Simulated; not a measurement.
# Single-point calculation, with input and output: Nb3Pb

Nb3Pb (Fm-3m, 4 atoms in the cell), computed with DFT PBE, scalar-relativistic, plane waves, PAW, no spin polarisation.

The structure was made by swapping elements on the sites of another compound; it need not be a known phase. It belongs to a series of runs on one base structure; here: BiF3 (D0_3) type (Fm-3m, No. 225).

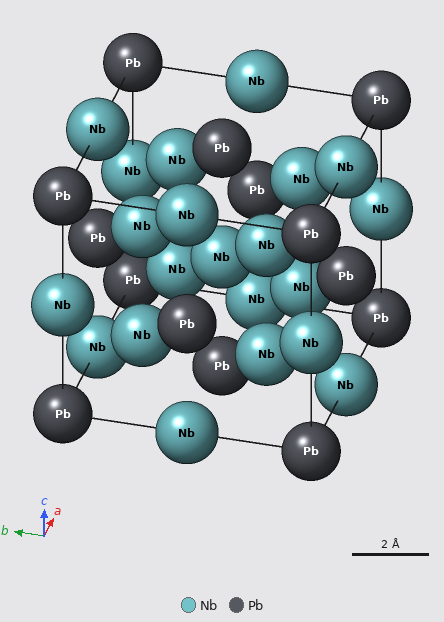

Figure 1. The structure (spheres-only view of the cell 4 times as large as that of the calculation, set on its symmetry axes, seen at an oblique angle).

Input:
```yaml
crystal:
  lattice:
    - [0.0, 3.4271064217, 3.4271064217]
    - [3.4271064217, 0.0, 3.4271064217]
    - [3.4271064217, 3.4271064217, 0.0]
  atoms:
    - { symbol: Nb, position: [0.5, 0.5, 0.5] }
    - { symbol: Nb, position: [0.25, 0.25, 0.25] }
    - { symbol: Nb, position: [0.75, 0.75, 0.75] }
    - { symbol: Pb, position: [0.0, 0.0, 0.0] }
basis:
  ecutwfc: 420
kpoints:
  mp_grid: { grid: [4, 4, 4] }
hamiltonian:
  xc: pbe
scf:
  occupations: { method: gaussian, width: 0.1 }
  lower_state_search: "off"
output:
  forces: true
  stress: true
  eigenvalues: true
```

Launched with:
```bash
dft run input.yaml --threads 1 --pin off --max-ram 2560MiB --backend cpu --events-out ev --progress --plain --runs-dir out
```

Log:
```
Engine: dft, aarch64-unknown-linux-gnu
Pseudopotentials: kind: paw
Pseudopotential: Nb, paw, valence charge 13, recommended cutoff 420 eV (normal), Nb.paw
Pseudopotential: Pb, paw, valence charge 14, recommended cutoff 420 eV (normal), Pb.paw
Functional definition: PBE
  parameter kappa = 0.804
  parameter beta = 0.06672455060314922
  exchange = pbe_x(kappa = kappa, mu = beta*pi^2/3)
  correlation = pbe_c(beta = beta)
Crystal: 4 atoms, lattice volume = 80.503 Å³
Basis set: ecut = 420 eV, 1591 PW (Γ), exchange–correlation on 72×72×72 points (8 copies of the dense FFT grid, shifted against one another)
Bands: 32, of which v1, the nominal top of the filled ones, is band 27 counted from 1 (26 counted from 0)
Symmetry: 48 space group operations
Space group: Fm-3m (ITA 225), of the structure as read, at distance tolerance 4.3e-5 Å
k-points: 8 of 64
Non-local potential: Nb, projectors of the file, l = 0: 3, l = 1: 2, l = 2: 2, l = 3: 1
Non-local potential: Pb, projectors of the file, l = 0: 2, l = 1: 2, l = 2: 2, l = 3: 2
PAW form: soft (Blöchl's): semilocal exchange-correlation on the pseudo side does not see the compensation charge
PAW one-centre angular grid: Nb, 590 points (default); XC on 64 Gauss nodes
PAW one-centre angular grid: Pb, 590 points (default); XC on 64 Gauss nodes
Initial density: superposition of atomic densities (neutral atoms: chi_scale 0, normalization atom), corrected by the library's trained network
Initial wavefunctions: pseudopotential atomic-orbital guess
Functional: x = pbe(κ = 0.804, μ = 0.2195149727645171), c = pbe(β = 0.06672455060314922)
SCF iter   1: F=—  HF=-25562.128837 eV  |F-HF|=—  |Δ(HF+E_count)|=         —  Δρ=4.94e-3  dr2=1.10e-2  ethr=1.77e-3  ⟨swp⟩=5.5  Hψ=1060  notcnv=0
preconditioner: auto → none  [insulator: Δε(μ)=0.296 eV  Ē_g=9.147 eV  σ=0.100 eV  W_gap=0.54  n_scr=14 (ndim 8)  ℏωp=22.3 eV  f_vac=0.000  D(μ)=6.53/eV (n_scr^D=64)  ε∞_Penn≈6.9]
SCF iter   2: F=—  HF=-25562.128134 eV  |F-HF|=—  |Δ(HF+E_count)|=   7.03e-4  Δρ=2.36e-3  dr2=1.62e-3  ethr=2.07e-5  ⟨swp⟩=2.5  Hψ=430  notcnv=0  defer=1
SCF iter   3: F=—  HF=-25562.128337 eV  |F-HF|=—  |Δ(HF+E_count)|=   2.03e-4  Δρ=7.33e-4  dr2=3.06e-4  ethr=3.06e-6  ⟨swp⟩=2.0  Hψ=317  notcnv=0  defer=1
SCF iter   4: F=—  HF=-25562.128337 eV  |F-HF|=—  |Δ(HF+E_count)|=   1.65e-8  Δρ=5.64e-5  dr2=2.80e-6  ethr=5.77e-7  ⟨swp⟩=2.0  Hψ=316  notcnv=0  defer=1
SCF iter   5: F=—  HF=-25562.128337 eV  |F-HF|=—  |Δ(HF+E_count)|=   3.54e-7  Δρ=1.45e-5  dr2=1.83e-7  ethr=5.29e-9  ⟨swp⟩=2.0  Hψ=371  notcnv=0  defer=1
SCF iter   6: F=-25562.128337 eV  HF=-25562.128337 eV  |F-HF|=5.93e-10  |Δ(HF+E_count)|=   6.12e-8  Δρ=3.52e-6  dr2=3.29e-9  ethr=1.89e-10  ⟨swp⟩=6.4  Hψ=1034  notcnv=0
SCF 1 converged in 6 iterations: F = -25562.128337 eV  dr2 = 3.29e-9
  greatest PAW one-centre occupation: 0.998 electrons in one spin orbital (limit 2), on the Nb atom at site 0 (counted from 0), in its partial waves of l = 0
SCF converged after 6 iterations
Free energy (F): -25562.128337 eV
Harris-Foulkes:  -25562.128337 eV  (|F-HF|=5.93e-10)
Internal energy: -25562.095586 eV  (E = F + TS)
E sigma→0 (E₀):  -25562.111962 eV
Entropy (-TS):   -0.032751 eV (-8.188 meV/atom)
Fermi energy:    16.579820 eV
--- Per-component energies (eV) ---
  E_band       = -230.561998
  E_kinetic    = 1471.742084
  E_local      = -3015.898116  (includes V_loc(G=0)·N_el)
  E_nonlocal   = 711.736733
  E_hartree    = 1018.780935
  E_xc         = -743.564446
  E_vxc        = -766.964947  (∫ρ·V_xc dr)
  E_paw        = -19632.957605  (= ΣΔE_a)
  E_vpaw       = -668.738044  (= ΣTr[D̂ρ^β])
  E_aug_tail   = 0.000077  (compensation charges beyond the density's cutoff)
  E_ewald      = -5371.935249
  E_smearing   = -0.032751  (= −TS)
  E_closure    = 0.000000  (closes the sum)
  Σ components = -25562.128337   (vs F -25562.128337, Δ=0.00e0)
--- Forces (eV/Å), atoms counted from 1 ---
  atom   1  Nb     0.00000000    -0.00000000     0.00000000
  atom   2  Nb     0.00000000    -0.00000000     0.00000000
  atom   3  Nb    -0.00000000     0.00000000     0.00000000
  atom   4  Pb    -0.00000000    -0.00000000    -0.00000000
  max |Σ_I F_I| component: 5.55e-17 eV/Å
--- Stress (GPa, compression-positive) ---
       -4.896799       0.000000      -0.000000
        0.000000      -4.896799      -0.000000
        0.000000       0.000000      -4.896799
  P = ⅓ Tr σ = -4.8968 GPa (-48.968 kbar)
--- Band table (eV; the first three rows and the last of 8) ---
  k-point 0: bands = ["-38.3908", "-38.3271", "-38.0406", "-14.5206", "-14.5206", "-14.5206", "-14.5134", "-14.5134", "-14.5134", "-14.0080", "-14.0080", "-14.0080", "-0.3354", "-0.3354", "-0.3354", "-0.2886", "-0.2886", "6.2600", "13.3589", "13.3589", "13.3589", "13.8726", "13.8726", "15.7265", "15.7265", "15.7265", "16.6340", "18.7184", "18.7184", "18.7184", "19.2398", "19.2398"]
  k-point 1: bands = ["-38.3758", "-38.3323", "-38.0508", "-14.6008", "-14.5886", "-14.5886", "-14.4591", "-14.4591", "-14.4054", "-14.0405", "-13.9936", "-13.9936", "-0.3506", "-0.3384", "-0.3384", "-0.2799", "-0.2799", "6.7190", "12.4041", "13.1453", "13.1453", "14.6930", "14.6930", "15.2541", "15.5799", "15.5799", "17.2076", "17.6976", "17.6976", "18.4470", "19.0640", "19.0640"]
  k-point 2: bands = ["-38.3527", "-38.3449", "-38.0617", "-14.6205", "-14.6205", "-14.5728", "-14.4411", "-14.4411", "-14.4406", "-14.0376", "-13.9791", "-13.9791", "-0.3652", "-0.3416", "-0.3416", "-0.2714", "-0.2714", "7.2613", "11.6759", "13.2133", "13.2133", "14.8634", "14.9921", "14.9921", "15.9103", "15.9103", "16.7386", "16.8820", "16.8820", "18.7391", "18.7391", "19.0105"]
  k-point 7: bands = ["-38.3447", "-38.3447", "-38.0701", "-14.7401", "-14.5803", "-14.5803", "-14.5351", "-14.3467", "-14.3448", "-14.0219", "-14.0219", "-13.9581", "-0.3599", "-0.3599", "-0.3442", "-0.2799", "-0.2683", "7.3803", "12.5662", "12.5662", "13.8679", "14.1949", "15.1600", "15.1600", "15.4042", "16.2892", "16.2892", "16.6808", "17.7010", "17.9953", "18.3579", "18.5869"]
```

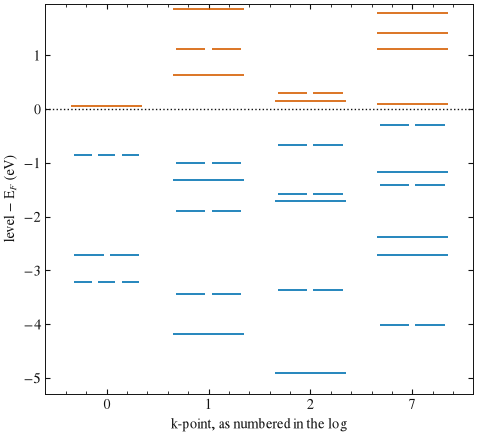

Figure 2. Kohn–Sham levels near the Fermi level (dotted) at the few k-points that the log prints; levels within 0.02 eV of each other stand side by side. The system is metallic on the full mesh.

Results in brief:

```tsv
quantity	value
outcome	converged
space group (tolerance 0.01 Å)	Fm-3m (225)
electrons treated	53
free energy	−25562.1283 eV
Fermi energy	16.580 eV
gap on the k-point mesh	none (metallic)
pressure	−4.90 GPa
largest force (length of the vector)	under 0.001 eV/Å
hardware	1 thread of Arm Neoverse V1, 24 GiB of memory available, shared host
wall time	1.6 s
peak memory	0.33 GiB
```

Spin–orbit coupling is left out, which matters for Pb.
